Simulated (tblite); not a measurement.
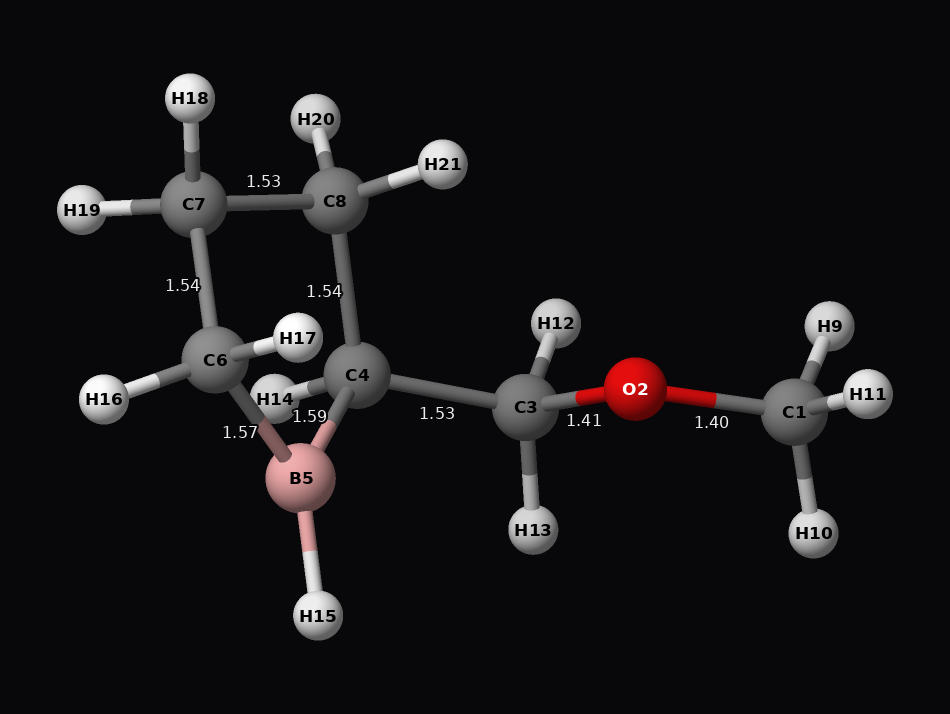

Bond lengths are marked in Å; every bond is drawn as one stick. The computed structure is the end point of a GFN2-xTB optimisation. A GFN2-xTB frequency run at this geometry shows a minimum.

### Assign a bond order to each marked bond.

C1–O2 single; O2–C3 single; C3–C4 single; C4–B5 single; C4–C8 single; B5–C6 single; C6–C7 single; C7–C8 single.

### Give the structure as SMILES.

COC[C@H]1BCCC1

Timing: the GFN2-xTB harmonic vibrations run behind this (21 atoms in its input) needed 1.2 s on one thread of Arm Neoverse N1, with a peak memory of 0.18 GiB. The host was shared, so the time is rough.
